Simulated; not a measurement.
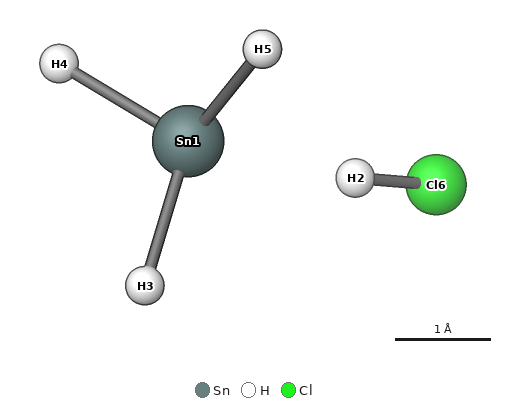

**Figure 1.** The starting structure (ball-and-stick view, seen at a tilt; atoms are numbered from 1 in the order of the input). Sticks mark near contacts.

**Molecular dynamics, with input and output: SnH4Cl (part 1 of 3)**

- system: SnH4Cl, multiplicity 2
- method: UKS PBE0-D4/def2-SVP

It belongs to a series of runs on one base structure; here: dynamics from the highest image of the converged band. Figures and captions count atoms from 1; the log counts them from 0 in places.

Input:
```yaml
crystal:
  periodic: [false, false, false]
  atoms:
    - { symbol: Sn, position_ang: [-0.006614, -1.0e-06, -0.199494] }
    - { symbol: H, position_ang: [0.095814, 6.0e-06, 2.498804] }
    - { symbol: H, position_ang: [1.591929, 2.0e-06, -0.827339] }
    - { symbol: H, position_ang: [-0.85399, 1.414284, -0.679647] }
    - { symbol: H, position_ang: [-0.853981, -1.414295, -0.679636] }
    - { symbol: Cl, position_ang: [0.028643, 2.0e-06, 3.799113] }
magnetization:
  spin_polarized: true
  initial_magnetization: 1
basis:
  gaussian: { orbitals: def2-SVP }
hamiltonian:
  xc: pbe0
  dispersion: d4
md:
  timestep: 0.5
  n_steps: 200
  ensemble: nve
  temperature: 100.0
  initial_velocities: maxwell_boltzmann
  seed: 8447
```

Run on 2 threads of Intel Xeon (Sapphire Rapids), 64 GiB of memory available, shared host.

Launch command:
```bash
dft run input.yaml --threads 2 --pin off --max-ram 3072MiB --backend cpu --events-out ev --progress --plain --runs-dir out
```

Log:
```
Engine: dft, x86_64-unknown-linux-gnu
Functional definition: PBE0
  parameter a = 0.25
  parameter kappa = 0.804
  parameter beta = 0.06672455060314922
  exchange = (1 - a)*pbe_x(kappa = kappa, mu = beta*pi^2/3) + a*exact_x
  correlation = pbe_c(beta = beta)
763 factors; integrals over basis functions are off by at most 3.3e-4 eV
mean field evaluation 1: about -18409.0539 eV, gradient 8.2e0 eV
mean field evaluation 2: about -18409.2853 eV, gradient 6.1e0 eV
mean field evaluation 4: about -18409.4880 eV, gradient 1.9e-1 eV
mean field evaluation 8: about -18409.4869 eV, gradient 6.5e-3 eV
mean field -18409.48687464 eV, -676.5361642447 hartree, gradient 8.4e-5 eV, S^2 0.751297; 0 other end points of the search recorded, 0 dependent functions left out
the calculation of the forces begins
reference -18409.48690498 eV, -676.5361653596 hartree; 22, 21 occupied and 42, 43 virtual orbitals, 763 factors
md step     0: t =     0.00 fs  T =   100.0 K  F+E_penalty+E_count = -18409.55694323 eV  E_kin = 0.051704 eV  conserved = -18409.50523923 eV  (24 SCF iters)
these checks for a lower state are left out or cut short: starts, cluster_reference, orbital_swaps, neighbouring_geometries, increment
763 factors; integrals over basis functions are off by at most 3.2e-4 eV
mean field evaluation 16: about -18409.4856 eV, gradient 2.4e-2 eV
mean field -18409.48564874 eV, -676.5361191935 hartree, gradient 5.0e-5 eV, S^2 0.751296; 0 other end points of the search recorded, 0 dependent functions left out
the calculation of the forces begins
reference -18409.48567908 eV, -676.5361203087 hartree; 22, 21 occupied and 42, 43 virtual orbitals, 763 factors
md step     1: t =     0.50 fs  T =    97.6 K  F+E_penalty+E_count = -18409.55570990 eV  E_kin = 0.050479 eV  conserved = -18409.50523060 eV  (25 SCF iters)
[... from here on the SCF iterations and repeated set-up lines of each step are left out, up to the last step ...]
md step     2: t =     1.00 fs  T =    90.8 K  F+E_penalty+E_count = -18409.55214502 eV  E_kin = 0.046943 eV  conserved = -18409.50520225 eV  (25 SCF iters)
md step     3: t =     1.50 fs  T =    80.4 K  F+E_penalty+E_count = -18409.54670500 eV  E_kin = 0.041547 eV  conserved = -18409.50515761 eV  (25 SCF iters)
md step     4: t =     2.00 fs  T =    67.7 K  F+E_penalty+E_count = -18409.54010303 eV  E_kin = 0.035000 eV  conserved = -18409.50510263 eV  (25 SCF iters)
md step     5: t =     2.50 fs  T =    54.5 K  F+E_penalty+E_count = -18409.53321381 eV  E_kin = 0.028169 eV  conserved = -18409.50504518 eV  (25 SCF iters)
md step     6: t =     3.00 fs  T =    42.5 K  F+E_penalty+E_count = -18409.52694936 eV  E_kin = 0.021956 eV  conserved = -18409.50499374 eV  (23 SCF iters)
md step     7: t =     3.50 fs  T =    33.2 K  F+E_penalty+E_count = -18409.52212496 eV  E_kin = 0.017169 eV  conserved = -18409.50495614 eV  (24 SCF iters)
md step     8: t =     4.00 fs  T =    27.8 K  F+E_penalty+E_count = -18409.51933721 eV  E_kin = 0.014399 eV  conserved = -18409.50493781 eV  (24 SCF iters)
md step     9: t =     4.50 fs  T =    27.0 K  F+E_penalty+E_count = -18409.51887733 eV  E_kin = 0.013936 eV  conserved = -18409.50494110 eV  (23 SCF iters)
md step    10: t =     5.00 fs  T =    30.4 K  F+E_penalty+E_count = -18409.52069489 eV  E_kin = 0.015730 eV  conserved = -18409.50496469 eV  (24 SCF iters)
md step    11: t =     5.50 fs  T =    37.5 K  F+E_penalty+E_count = -18409.52441814 eV  E_kin = 0.019414 eV  conserved = -18409.50500398 eV  (22 SCF iters)
md step    12: t =     6.00 fs  T =    47.1 K  F+E_penalty+E_count = -18409.52942440 eV  E_kin = 0.024372 eV  conserved = -18409.50505248 eV  (26 SCF iters)
md step    13: t =     6.50 fs  T =    57.7 K  F+E_penalty+E_count = -18409.53494315 eV  E_kin = 0.029840 eV  conserved = -18409.50510282 eV  (26 SCF iters)
md step    14: t =     7.00 fs  T =    67.7 K  F+E_penalty+E_count = -18409.54017174 eV  E_kin = 0.035024 eV  conserved = -18409.50514815 eV  (25 SCF iters)
md step    15: t =     7.50 fs  T =    75.8 K  F+E_penalty+E_count = -18409.54438319 eV  E_kin = 0.039200 eV  conserved = -18409.50518322 eV  (26 SCF iters)
md step    16: t =     8.00 fs  T =    80.9 K  F+E_penalty+E_count = -18409.54701141 eV  E_kin = 0.041807 eV  conserved = -18409.50520454 eV  (25 SCF iters)
md step    17: t =     8.50 fs  T =    82.2 K  F+E_penalty+E_count = -18409.54770769 eV  E_kin = 0.042497 eV  conserved = -18409.50521062 eV  (25 SCF iters)
md step    18: t =     9.00 fs  T =    79.6 K  F+E_penalty+E_count = -18409.54636682 eV  E_kin = 0.041165 eV  conserved = -18409.50520155 eV  (25 SCF iters)
md step    19: t =     9.50 fs  T =    73.4 K  F+E_penalty+E_count = -18409.54312683 eV  E_kin = 0.037948 eV  conserved = -18409.50517877 eV  (26 SCF iters)
md step    20: t =    10.00 fs  T =    64.2 K  F+E_penalty+E_count = -18409.53834633 eV  E_kin = 0.033201 eV  conserved = -18409.50514485 eV  (26 SCF iters)
md step    21: t =    10.50 fs  T =    53.1 K  F+E_penalty+E_count = -18409.53256341 eV  E_kin = 0.027460 eV  conserved = -18409.50510329 eV  (25 SCF iters)
md step    22: t =    11.00 fs  T =    41.4 K  F+E_penalty+E_count = -18409.52643909 eV  E_kin = 0.021381 eV  conserved = -18409.50505837 eV  (27 SCF iters)
md step    23: t =    11.50 fs  T =    30.3 K  F+E_penalty+E_count = -18409.52068804 eV  E_kin = 0.015673 eV  conserved = -18409.50501493 eV  (26 SCF iters)
md step    24: t =    12.00 fs  T =    21.3 K  F+E_penalty+E_count = -18409.51600068 eV  E_kin = 0.011023 eV  conserved = -18409.50497804 eV  (22 SCF iters)
md step    25: t =    12.50 fs  T =    15.5 K  F+E_penalty+E_count = -18409.51296263 eV  E_kin = 0.008010 eV  conserved = -18409.50495236 eV  (22 SCF iters)
md step    26: t =    13.00 fs  T =    13.6 K  F+E_penalty+E_count = -18409.51198057 eV  E_kin = 0.007039 eV  conserved = -18409.50494152 eV  (23 SCF iters)
md step    27: t =    13.50 fs  T =    16.0 K  F+E_penalty+E_count = -18409.51322462 eV  E_kin = 0.008277 eV  conserved = -18409.50494762 eV  (23 SCF iters)
md step    28: t =    14.00 fs  T =    22.5 K  F+E_penalty+E_count = -18409.51659664 eV  E_kin = 0.011626 eV  conserved = -18409.50497054 eV  (22 SCF iters)
md step    29: t =    14.50 fs  T =    32.3 K  F+E_penalty+E_count = -18409.52173173 eV  E_kin = 0.016724 eV  conserved = -18409.50500802 eV  (23 SCF iters)
md step    30: t =    15.00 fs  T =    44.4 K  F+E_penalty+E_count = -18409.52803488 eV  E_kin = 0.022979 eV  conserved = -18409.50505573 eV  (26 SCF iters)
md step    31: t =    15.50 fs  T =    57.3 K  F+E_penalty+E_count = -18409.53474981 eV  E_kin = 0.029642 eV  conserved = -18409.50510783 eV  (25 SCF iters)
md step    32: t =    16.00 fs  T =    69.4 K  F+E_penalty+E_count = -18409.54105207 eV  E_kin = 0.035894 eV  conserved = -18409.50515766 eV  (26 SCF iters)
md step    33: t =    16.50 fs  T =    79.2 K  F+E_penalty+E_count = -18409.54615476 eV  E_kin = 0.040956 eV  conserved = -18409.50519861 eV  (25 SCF iters)
md step    34: t =    17.00 fs  T =    85.5 K  F+E_penalty+E_count = -18409.54941366 eV  E_kin = 0.044189 eV  conserved = -18409.50522497 eV  (25 SCF iters)
md step    35: t =    17.50 fs  T =    87.4 K  F+E_penalty+E_count = -18409.55041774 eV  E_kin = 0.045185 eV  conserved = -18409.50523272 eV  (25 SCF iters)
md step    36: t =    18.00 fs  T =    84.8 K  F+E_penalty+E_count = -18409.54905257 eV  E_kin = 0.043832 eV  conserved = -18409.50522014 eV  (25 SCF iters)
md step    37: t =    18.50 fs  T =    78.0 K  F+E_penalty+E_count = -18409.54552641 eV  E_kin = 0.040338 eV  conserved = -18409.50518828 eV  (26 SCF iters)
md step    38: t =    19.00 fs  T =    68.1 K  F+E_penalty+E_count = -18409.54035240 eV  E_kin = 0.035211 eV  conserved = -18409.50514104 eV  (26 SCF iters)
md step    39: t =    19.50 fs  T =    56.5 K  F+E_penalty+E_count = -18409.53428539 eV  E_kin = 0.029200 eV  conserved = -18409.50508490 eV  (27 SCF iters)
md step    40: t =    20.00 fs  T =    44.9 K  F+E_penalty+E_count = -18409.52821877 eV  E_kin = 0.023191 eV  conserved = -18409.50502809 eV  (26 SCF iters)
md step    41: t =    20.50 fs  T =    35.0 K  F+E_penalty+E_count = -18409.52305443 eV  E_kin = 0.018075 eV  conserved = -18409.50497938 eV  (23 SCF iters)
md step    42: t =    21.00 fs  T =    28.3 K  F+E_penalty+E_count = -18409.51956490 eV  E_kin = 0.014619 eV  conserved = -18409.50494637 eV  (24 SCF iters)
md step    43: t =    21.50 fs  T =    25.8 K  F+E_penalty+E_count = -18409.51827287 eV  E_kin = 0.013339 eV  conserved = -18409.50493430 eV  (24 SCF iters)
md step    44: t =    22.00 fs  T =    27.9 K  F+E_penalty+E_count = -18409.51936942 eV  E_kin = 0.014425 eV  conserved = -18409.50494485 eV  (24 SCF iters)
md step    45: t =    22.50 fs  T =    34.3 K  F+E_penalty+E_count = -18409.52268798 eV  E_kin = 0.017712 eV  conserved = -18409.50497574 eV  (24 SCF iters)
md step    46: t =    23.00 fs  T =    43.9 K  F+E_penalty+E_count = -18409.52773844 eV  E_kin = 0.022717 eV  conserved = -18409.50502166 eV  (24 SCF iters)
md step    47: t =    23.50 fs  T =    55.5 K  F+E_penalty+E_count = -18409.53379204 eV  E_kin = 0.028717 eV  conserved = -18409.50507499 eV  (26 SCF iters)
md step    48: t =    24.00 fs  T =    67.4 K  F+E_penalty+E_count = -18409.53999971 eV  E_kin = 0.034872 eV  conserved = -18409.50512765 eV  (26 SCF iters)
md step    49: t =    24.50 fs  T =    78.0 K  F+E_penalty+E_count = -18409.54551935 eV  E_kin = 0.040347 eV  conserved = -18409.50517243 eV  (26 SCF iters)
md step    50: t =    25.00 fs  T =    85.9 K  F+E_penalty+E_count = -18409.54963037 eV  E_kin = 0.044426 eV  conserved = -18409.50520405 eV  (26 SCF iters)
md step    51: t =    25.50 fs  T =    90.1 K  F+E_penalty+E_count = -18409.55181921 eV  E_kin = 0.046600 eV  conserved = -18409.50521951 eV  (26 SCF iters)
md step    52: t =    26.00 fs  T =    90.1 K  F+E_penalty+E_count = -18409.55182857 eV  E_kin = 0.046610 eV  conserved = -18409.50521817 eV  (27 SCF iters)
md step    53: t =    26.50 fs  T =    86.0 K  F+E_penalty+E_count = -18409.54966970 eV  E_kin = 0.044468 eV  conserved = -18409.50520128 eV  (25 SCF iters)
md step    54: t =    27.00 fs  T =    78.2 K  F+E_penalty+E_count = -18409.54560368 eV  E_kin = 0.040432 eV  conserved = -18409.50517156 eV  (26 SCF iters)
md step    55: t =    27.50 fs  T =    67.6 K  F+E_penalty+E_count = -18409.54009890 eV  E_kin = 0.034966 eV  conserved = -18409.50513264 eV  (25 SCF iters)
md step    56: t =    28.00 fs  T =    55.5 K  F+E_penalty+E_count = -18409.53377281 eV  E_kin = 0.028684 eV  conserved = -18409.50508876 eV  (27 SCF iters)
md step    57: t =    28.50 fs  T =    43.1 K  F+E_penalty+E_count = -18409.52732371 eV  E_kin = 0.022279 eV  conserved = -18409.50504443 eV  (26 SCF iters)
md step    58: t =    29.00 fs  T =    31.8 K  F+E_penalty+E_count = -18409.52145756 eV  E_kin = 0.016453 eV  conserved = -18409.50500427 eV  (22 SCF iters)
md step    59: t =    29.50 fs  T =    22.9 K  F+E_penalty+E_count = -18409.51681365 eV  E_kin = 0.011841 eV  conserved = -18409.50497265 eV  (22 SCF iters)
md step    60: t =    30.00 fs  T =    17.3 K  F+E_penalty+E_count = -18409.51389455 eV  E_kin = 0.008941 eV  conserved = -18409.50495333 eV  (23 SCF iters)
md step    61: t =    30.50 fs  T =    15.6 K  F+E_penalty+E_count = -18409.51300694 eV  E_kin = 0.008058 eV  conserved = -18409.50494888 eV  (23 SCF iters)
md step    62: t =    31.00 fs  T =    17.9 K  F+E_penalty+E_count = -18409.51422103 eV  E_kin = 0.009261 eV  conserved = -18409.50496026 eV  (25 SCF iters)
md step    63: t =    31.50 fs  T =    23.9 K  F+E_penalty+E_count = -18409.51735573 eV  E_kin = 0.012369 eV  conserved = -18409.50498655 eV  (22 SCF iters)
md step    64: t =    32.00 fs  T =    32.8 K  F+E_penalty+E_count = -18409.52199383 eV  E_kin = 0.016969 eV  conserved = -18409.50502492 eV  (23 SCF iters)
md step    65: t =    32.50 fs  T =    43.4 K  F+E_penalty+E_count = -18409.52752695 eV  E_kin = 0.022456 eV  conserved = -18409.50507097 eV  (25 SCF iters)
md step    66: t =    33.00 fs  T =    54.4 K  F+E_penalty+E_count = -18409.53322593 eV  E_kin = 0.028107 eV  conserved = -18409.50511920 eV  (25 SCF iters)
md step    67: t =    33.50 fs  T =    64.1 K  F+E_penalty+E_count = -18409.53832831 eV  E_kin = 0.033165 eV  conserved = -18409.50516366 eV  (25 SCF iters)
md step    68: t =    34.00 fs  T =    71.4 K  F+E_penalty+E_count = -18409.54213290 eV  E_kin = 0.036934 eV  conserved = -18409.50519867 eV  (24 SCF iters)
md step    69: t =    34.50 fs  T =    75.2 K  F+E_penalty+E_count = -18409.54409074 eV  E_kin = 0.038871 eV  conserved = -18409.50521933 eV  (25 SCF iters)
md step    70: t =    35.00 fs  T =    74.8 K  F+E_penalty+E_count = -18409.54388231 eV  E_kin = 0.038660 eV  conserved = -18409.50522224 eV  (25 SCF iters)
md step    71: t =    35.50 fs  T =    70.1 K  F+E_penalty+E_count = -18409.54147102 eV  E_kin = 0.036265 eV  conserved = -18409.50520602 eV  (25 SCF iters)
md step    72: t =    36.00 fs  T =    61.8 K  F+E_penalty+E_count = -18409.53712410 eV  E_kin = 0.031952 eV  conserved = -18409.50517176 eV  (25 SCF iters)
md step    73: t =    36.50 fs  T =    50.8 K  F+E_penalty+E_count = -18409.53139366 eV  E_kin = 0.026270 eV  conserved = -18409.50512330 eV  (25 SCF iters)
md step    74: t =    37.00 fs  T =    38.7 K  F+E_penalty+E_count = -18409.52505457 eV  E_kin = 0.019988 eV  conserved = -18409.50506701 eV  (25 SCF iters)
md step    75: t =    37.50 fs  T =    27.1 K  F+E_penalty+E_count = -18409.51900254 eV  E_kin = 0.013991 eV  conserved = -18409.50501115 eV  (26 SCF iters)
md step    76: t =    38.00 fs  T =    17.7 K  F+E_penalty+E_count = -18409.51412391 eV  E_kin = 0.009159 eV  conserved = -18409.50496455 eV  (22 SCF iters)
md step    77: t =    38.50 fs  T =    12.0 K  F+E_penalty+E_count = -18409.51115736 eV  E_kin = 0.006223 eV  conserved = -18409.50493476 eV  (24 SCF iters)
md step    78: t =    39.00 fs  T =    10.9 K  F+E_penalty+E_count = -18409.51057405 eV  E_kin = 0.005647 eV  conserved = -18409.50492685 eV  (22 SCF iters)
md step    79: t =    39.50 fs  T =    14.6 K  F+E_penalty+E_count = -18409.51249962 eV  E_kin = 0.007558 eV  conserved = -18409.50494197 eV  (22 SCF iters)
md step    80: t =    40.00 fs  T =    22.7 K  F+E_penalty+E_count = -18409.51669570 eV  E_kin = 0.011719 eV  conserved = -18409.50497717 eV  (24 SCF iters)
md step    81: t =    40.50 fs  T =    34.0 K  F+E_penalty+E_count = -18409.52260437 eV  E_kin = 0.017578 eV  conserved = -18409.50502641 eV  (23 SCF iters)
md step    82: t =    41.00 fs  T =    47.1 K  F+E_penalty+E_count = -18409.52944344 eV  E_kin = 0.024362 eV  conserved = -18409.50508163 eV  (25 SCF iters)
md step    83: t =    41.50 fs  T =    60.3 K  F+E_penalty+E_count = -18409.53633247 eV  E_kin = 0.031198 eV  conserved = -18409.50513460 eV  (25 SCF iters)
md step    84: t =    42.00 fs  T =    72.0 K  F+E_penalty+E_count = -18409.54242292 eV  E_kin = 0.037245 eV  conserved = -18409.50517827 eV  (25 SCF iters)
md step    85: t =    42.50 fs  T =    80.9 K  F+E_penalty+E_count = -18409.54701047 eV  E_kin = 0.041803 eV  conserved = -18409.50520773 eV  (25 SCF iters)
md step    86: t =    43.00 fs  T =    85.9 K  F+E_penalty+E_count = -18409.54961501 eV  E_kin = 0.044395 eV  conserved = -18409.50522045 eV  (26 SCF iters)
md step    87: t =    43.50 fs  T =    86.7 K  F+E_penalty+E_count = -18409.55002275 eV  E_kin = 0.044807 eV  conserved = -18409.50521619 eV  (27 SCF iters)
md step    88: t =    44.00 fs  T =    83.4 K  F+E_penalty+E_count = -18409.54829219 eV  E_kin = 0.043096 eV  conserved = -18409.50519653 eV  (27 SCF iters)
md step    89: t =    44.50 fs  T =    76.5 K  F+E_penalty+E_count = -18409.54473002 eV  E_kin = 0.039566 eV  conserved = -18409.50516442 eV  (26 SCF iters)
```

Time and hardware: the PBE0-D4/def2-SVP dynamics run behind this (6 atoms in its input) took 5.3 min of wall time on 2 threads of Intel Xeon Platinum 8488C (Sapphire Rapids). The machine was shared with other jobs. The program was a development build.
